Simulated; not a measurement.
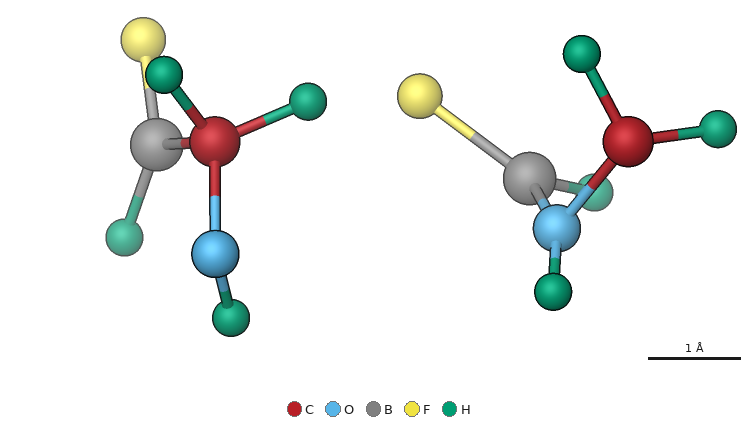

Two geometries of CH4BFO, drawn at one scale. One is the start of a relaxation, the other its converged end. Style: ball-and-stick. Shown from a free direction.

These are results of RKS PBE0/cc-pVDZ, not measurements. Set-up: no spin polarisation; force threshold 0.02 eV/Å; at most 50 steps.

> Which geometry has the lower energy?

The left one is the relaxed one. The run was meant to prepare an end point of a later path (hydrogen shift) calculation, from a guessed geometry; whether the relaxed structure still is that end point isn't judged here. The F atom moves most after the best rigid fit: 1.32 Å. Largest moves by element: F 1.32 Å, H 1.20 Å, O 1.03 Å, C 0.60 Å, B 0.38 Å. Near-neighbour distances that change, for instance: B–O 1.446 → 2.525 Å, B–C 2.276 → 1.562 Å, B–F 1.518 → 1.336 Å, B–H 1.173 → 1.214 Å. New bonds form, among them: B–C (2.28 → 1.56 Å). Bonds break, among them: B–O (1.45 → 2.52 Å). Bond angles that change, for instance: H–C–H 112.8° → 104.0°, C–O–H 99.5° → 107.5°, O–C–H 115.3° → 107.6°. The energy falls by 373.6 kJ/mol in 33 accepted moves (35 points after the start). Largest force component: 3.9 eV/Å at the start, 0.015 eV/Å at the end. The line search rejected the trial steps at points 29, 34 of the run, counted from 0. The run took 2.7 min on 1 thread of Arm Neoverse N1, on a shared host, peak memory 0.15 GiB.
